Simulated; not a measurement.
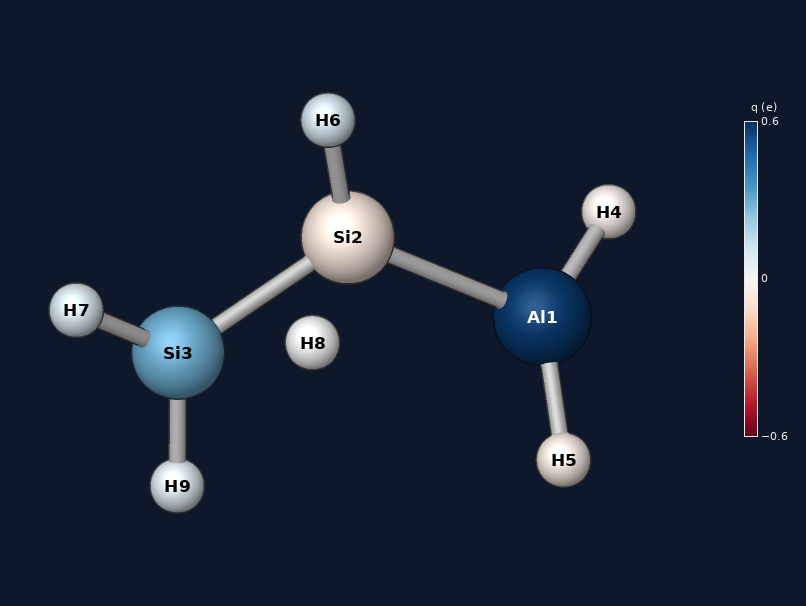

Atoms are coloured by their Mulliken charges. Charge +1, singlet. The computed structure is the end point of a PBE-D4/def2-SVP optimisation. No frequency run is at hand to confirm it as a minimum. Properties computed with RKS PBE-D4/def2-SVP.

List the Mulliken charges.

```
atom  value (e)
 Al1       0.58
 Si2      −0.06
 Si3       0.29
  H4      −0.03
  H5      −0.04
  H6       0.10
  H7       0.08
  H8       0.01
  H9       0.07
```

Mulliken values depend strongly on the basis set and can even reverse the polarity of a bond.

Run time: the run behind this (9 atoms in its input) took 39 s of wall time on 2 threads of Arm Neoverse V1. The host was shared, so the time is rough. The program was a development build.
